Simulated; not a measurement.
# Layer-resolved density of states of eight layers of SrO(001)

The density of states of eight layers of SrO(001), projected onto the atoms of each layer (LDA, 8 × 8 k-points in the plane). Symbols along the top name the layers, the dashed line is the valence edge. The brightest or darkest 1 % of values share one colour.

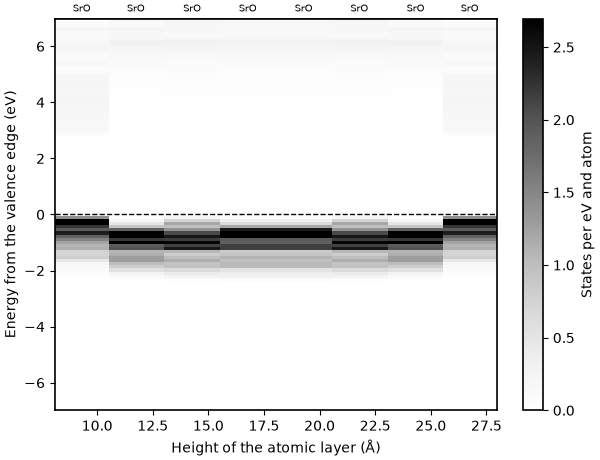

On this mesh of k-points the gap is 2.78 eV, and no layer has states in it.

Values given without a source come from calculations.

Cost of the run (SCF and DOS, LDA, SrO, 16 atoms, k-mesh 8×8×1, cutoff 420 eV): 26 s of wall time on 4 threads of Arm Neoverse V1, shared host.
